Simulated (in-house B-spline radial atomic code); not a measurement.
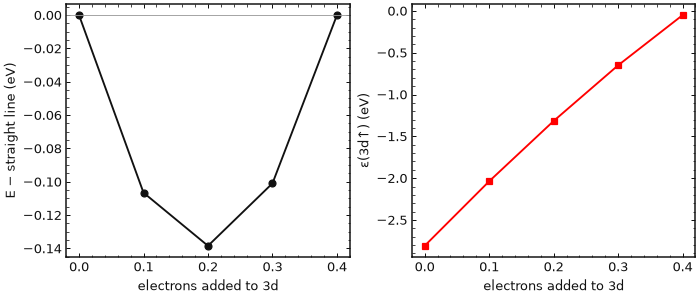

Theory: scalar-relativistic (spin-free one-electron X2C) B3LYP, spin-polarised, spherical fractional occupations, Fermi nucleus, basis-set limit (computed with an in-house B-spline radial code). The occupation of the 3d shell is varied from Sc ([Ar] 3d1 4s2 (high spin)) to Sc with charge -0.4 ([Ar] 3d1.4 4s2 (3d: 1.4 up, 0 down)), with spherical fractional occupations. The plot shows the total energy less the straight line between the end points, and the eigenvalue of 3d↑.

### Is the energy convex or concave in the occupation, and by how much?

The curve is convex (below the straight line), with the largest deviation among the points computed, −0.14 eV, at 0.2. The eigenvalue, which is the slope of the energy (Janak's theorem), moves from −2.81 eV at 0 to −0.0509 eV at 0.4. Convexity is the mark of the delocalisation error, which puts fractional charges too low; for p, d and f shells the spherical spreading of the fraction adds to it. One end point is itself fractional, so the deviation from the line between whole numbers would be larger. Exact exchange at spherical fractional occupations leaves self-interaction in partly filled shells, which adds to the curvature.

Cost: 5 timed runs behind this took 0.39 to 0.86 s of wall time each (median 0.39 s), on one thread (processor not recorded).
